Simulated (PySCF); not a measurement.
**CCSDT/STO-6G run of C2H4 (ethylene)**

What is the vertical singlet–triplet gap of C2H4 (ethylene) at CCSDT/STO-6G? Input form: a Python script.

The calculation is run with PySCF 2.14.0.

6 further runs of the same task are left out: 6 set aside as unsound or not needed.

### 1 Starting point

C2H4: 6 atoms, total charge 0, spin state singlet. SMILES: `C=C`. The coordinates come from a GFN2-xTB relaxation.

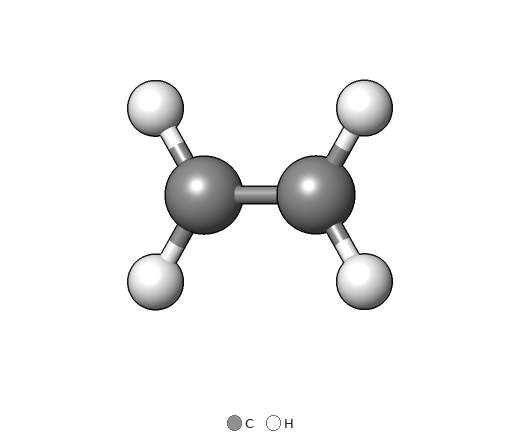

Viewed from a chosen angle; carbon grey, hydrogen white.

### 2 A single-point energy at CCSDT/STO-6G

input.py

```python
from pyscf import gto, cc

system = gto.M(
    atom='''
C   -0.086880  -0.636790  -0.142220
C    0.086650   0.636720   0.142160
H    0.031180  -1.409010   0.600400
H   -0.356240  -0.969850  -1.131230
H   -0.029250   1.409080  -0.600620
H    0.354540   0.969850   1.131520
''',
    verbose=4,
    spin=0,
    basis='sto-6g',
    max_memory=1860,
)

mf = system.RHF()
mf.conv_tol = 1e-10
mf.kernel()
if not mf.converged:
    mf = mf.newton().run(mf.mo_coeff, mf.mo_occ)

mycc = cc.CCSDT(mf, frozen=2)
mycc.kernel()
e_final = mycc.e_tot
print('E = %.10f Eh' % e_final)
```

Run with:

```
OMP_NUM_THREADS=1 python input.py
```

The log of the run:

```text
PySCF version 2.14.0

[INPUT] num. atoms = 6
[INPUT] num. electrons = 16
[INPUT] charge = 0
[INPUT] spin (= nelec alpha-beta = 2S) = 0
[INPUT] symmetry False subgroup None
[INPUT] Mole.unit = angstrom
[INPUT] Symbol           X                Y                Z      unit          X                Y                Z       unit  Magmom
[INPUT]  1 C     -0.086880000000  -0.636790000000  -0.142220000000 AA   -0.164179405702  -1.203358698862  -0.268756849436 Bohr   0.0
[INPUT]  2 C      0.086650000000   0.636720000000   0.142160000000 AA    0.163744768694   1.203226418033   0.268643465868 Bohr   0.0
[INPUT]  3 H      0.031180000000  -1.409010000000   0.600400000000 AA    0.058921660564  -2.662643006773   1.134591565189 Bohr   0.0
[INPUT]  4 H     -0.356240000000  -0.969850000000  -1.131230000000 AA   -0.673196034615  -1.832750881909  -2.137714883892 Bohr   0.0
[INPUT]  5 H     -0.029250000000   1.409080000000  -0.600620000000 AA   -0.055274489144   2.662775287602  -1.135007304936 Bohr   0.0
[INPUT]  6 H      0.354540000000   0.969850000000   1.131520000000 AA    0.669983500203   1.832750881909   2.138262904468 Bohr   0.0

nuclear repulsion = 33.6658494025897
number of shells = 10
number of NR pGTOs = 84
number of NR cGTOs = 14
basis = sto-6g
ecp = {}

[... 31 lines left out ...]
converged SCF energy = -77.8285630841703
[... 16 lines left out ...]
WARN: A large `blksize` is being used, which may cause large memory consumption
[... 3 lines left out ...]
WARN: A large `blksize_oovv` is being used, which may cause large memory consumption
[... 3 lines left out ...]
WARN: A large `blksize_oooo` is being used, which may cause large memory consumption
[... 3 lines left out ...]
Approximate memory usage estimate
    T3 memory                94.5 KB
    R3 memory                94.5 KB
    Symmetrized T3 memory    70.9 KB
    ERIs memory               162 KB
    T1-ERIs memory            162 KB
    Intermediates memory      162 KB
    Block workspace           270 KB
    T3 einsum buffer          270 KB
Init t2, MP2 energy = -77.949588497632  E_corr(MP2) -0.121025413462
Init E_corr(RCCSDT) = -0.121025413461811
cycle =  1  E_corr(RCCSDT) = -0.144337312904  dE = -2.331189944207e-02  norm(d tamps) = 6.34415554e-02
cycle =  2  E_corr(RCCSDT) = -0.152923456161  dE = -8.586143256916e-03  norm(d tamps) = 2.87121142e-02
cycle =  3  E_corr(RCCSDT) = -0.159995561799  dE = -7.072105637774e-03  norm(d tamps) = 1.47681211e-02
cycle =  4  E_corr(RCCSDT) = -0.160194770936  dE = -1.992091376138e-04  norm(d tamps) = 2.54240691e-03
cycle =  5  E_corr(RCCSDT) = -0.160067995269  dE =  1.267756676639e-04  norm(d tamps) = 7.96591380e-04
cycle =  6  E_corr(RCCSDT) = -0.160057376605  dE =  1.061866341739e-05  norm(d tamps) = 1.25563556e-04
cycle =  7  E_corr(RCCSDT) = -0.160056732698  dE =  6.439072904874e-07  norm(d tamps) = 4.32010923e-05
cycle =  8  E_corr(RCCSDT) = -0.160057605214  dE = -8.725163932743e-07  norm(d tamps) = 1.40209201e-05
cycle =  9  E_corr(RCCSDT) = -0.160058259509  dE = -6.542944295806e-07  norm(d tamps) = 5.06048049e-06
cycle = 10  E_corr(RCCSDT) = -0.160058383553  dE = -1.240443265327e-07  norm(d tamps) = 1.18757907e-06
cycle = 11  E_corr(RCCSDT) = -0.160058380664  dE =  2.889045308541e-09  norm(d tamps) = 3.89276615e-07
RCCSDT converged
E(RCCSDT) = -77.98862146483421   E_corr = -0.1600583806639153
E_corr(same-spin) = -0.010523053351104
E_corr(oppo-spin) = -0.149535327312811
E = -77.9886214648 Eh
```

It took 0.82 s on 1 thread of Arm Neoverse V2, shared host; peak memory 0.12 GiB.

### 3 The triplet at the same level

job.py

```python
from pyscf import gto, scf, cc

mol = gto.M(
    atom='''
C   -0.086880  -0.636790  -0.142220
C    0.086650   0.636720   0.142160
H    0.031180  -1.409010   0.600400
H   -0.356240  -0.969850  -1.131230
H   -0.029250   1.409080  -0.600620
H    0.354540   0.969850   1.131520
''',
    max_memory=1860,
    verbose=4,
    basis='sto-6g',
    spin=2,
)

mf = scf.UHF(mol)
mf.conv_tol = 1e-10
mf.kernel()
if not mf.converged:
    mf = mf.newton().run(mf.mo_coeff, mf.mo_occ)

mycc = cc.CCSDT(mf, frozen=2)
mycc.kernel()
etot = mycc.e_tot
print('E = %.10f Eh' % etot)
```

Run with:

```
OMP_NUM_THREADS=1 python job.py
```

The log of the run:

```text
PySCF version 2.14.0

[INPUT] num. atoms = 6
[INPUT] num. electrons = 16
[INPUT] charge = 0
[INPUT] spin (= nelec alpha-beta = 2S) = 2
[INPUT] symmetry False subgroup None
[INPUT] Mole.unit = angstrom
[INPUT] Symbol           X                Y                Z      unit          X                Y                Z       unit  Magmom
[INPUT]  1 C     -0.086880000000  -0.636790000000  -0.142220000000 AA   -0.164179405702  -1.203358698862  -0.268756849436 Bohr   0.0
[INPUT]  2 C      0.086650000000   0.636720000000   0.142160000000 AA    0.163744768694   1.203226418033   0.268643465868 Bohr   0.0
[INPUT]  3 H      0.031180000000  -1.409010000000   0.600400000000 AA    0.058921660564  -2.662643006773   1.134591565189 Bohr   0.0
[INPUT]  4 H     -0.356240000000  -0.969850000000  -1.131230000000 AA   -0.673196034615  -1.832750881909  -2.137714883892 Bohr   0.0
[INPUT]  5 H     -0.029250000000   1.409080000000  -0.600620000000 AA   -0.055274489144   2.662775287602  -1.135007304936 Bohr   0.0
[INPUT]  6 H      0.354540000000   0.969850000000   1.131520000000 AA    0.669983500203   1.832750881909   2.138262904468 Bohr   0.0

nuclear repulsion = 33.6658494025897
number of shells = 10
number of NR pGTOs = 84
number of NR cGTOs = 14
basis = sto-6g
ecp = {}

[... 20 lines left out ...]
WARN: HOMO 0.189006759434881 >= LUMO -0.212718959990053
[... 34 lines left out ...]
converged SCF energy = -77.6952526750431  <S^2> = 2.0212769  2S+1 = 3.0141512
[... 17 lines left out ...]
WARN: A large `blksize_v_aaa` is being used, which may cause large memory consumption
[... 3 lines left out ...]
WARN: A large `blksize_v_aab` is being used, which may cause large memory consumption
[... 10 lines left out ...]
Init t2, MP2 energy = -0.0662508025555037
[... 14 lines left out ...]
UCCSDT converged
[... 3 lines left out ...]
E = -77.7947930863 Eh
```

It took 1.2 s on 1 thread of Arm Neoverse V2, shared host; peak memory 0.11 GiB.

### 4 Summary of results

At CCSDT/STO-6G, 2 core orbitals frozen:

| quantity | value |
| --- | --- |
| singlet: total energy | -77.98862 Eh |
| singlet: dipole moment (Hartree–Fock density) | 0.00 D |
| singlet: HOMO energy (Hartree–Fock orbitals) | -9.12 eV |
| singlet: LUMO energy (Hartree–Fock orbitals) | 8.61 eV |
| singlet: HOMO–LUMO gap (Hartree–Fock orbitals) | 17.74 eV |
| singlet: correlation energy (2 core orbitals frozen) | -160.1 mEh |
| singlet: T1 diagnostic | 0.001 |
| triplet: total energy | -77.79479 Eh |
| triplet: dipole moment (Hartree–Fock density) | 0.00 D |
| triplet: HOMO energy (Hartree–Fock orbitals) (highest over α and β) | -5.55 eV |
| triplet: LUMO energy (Hartree–Fock orbitals) (lowest over α and β) | 4.93 eV |
| triplet: correlation energy (2 core orbitals frozen) | -99.5 mEh |
| triplet: ⟨S²⟩ of the reference determinant | 2.021 |
| triplet: T1 diagnostic | 0.004 |
| vertical energy of the triplet above the singlet | 5.274 eV |

At this shape the triplet lies 5.27 eV (122 kcal/mol) above the singlet. In a minimal basis such a difference can be off by several eV, whatever the method. Mulliken charges (singlet) of the mean-field density run from -0.13 on C1 to +0.06 on H3; they depend strongly on the basis.
